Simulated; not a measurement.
# Layer-resolved density of states of three layers of 1T-SnSSe

The density of states of three layers of 1T-SnSSe, projected onto the atoms of each layer (PBE-D3(BJ), 12 × 12 k-points in the plane). Symbols along the top name the layers, the dashed line is the valence edge. The brightest or darkest 1 % of values share one colour.

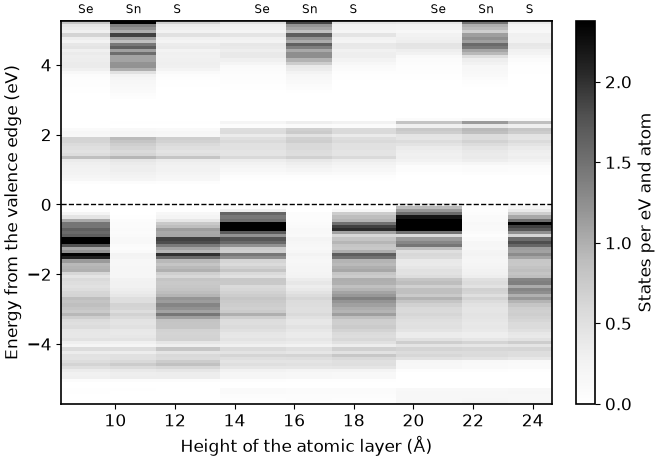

On this mesh of k-points the gap is 0.64 eV, and no layer has states in it. In the top 1 eV of the valence band the Se layer at 20.8 Å has the most states per atom (1.73 per eV), in the lowest 1 eV of the conduction band the Sn layer at 10.6 Å (0.42). Spin–orbit coupling is left out. Whether such a sheet can be made isn't tested here.

Unless a measurement is named, the values are calculated.

Cost of the run (SCF, bands and DOS, PBE-D3(BJ), SnSeS, 9 atoms, k-mesh 12×12×1, cutoff 420 eV): 60 s of wall time on 4 threads of Intel Xeon at 2.50GHz (Skylake/Cascade Lake), shared host.
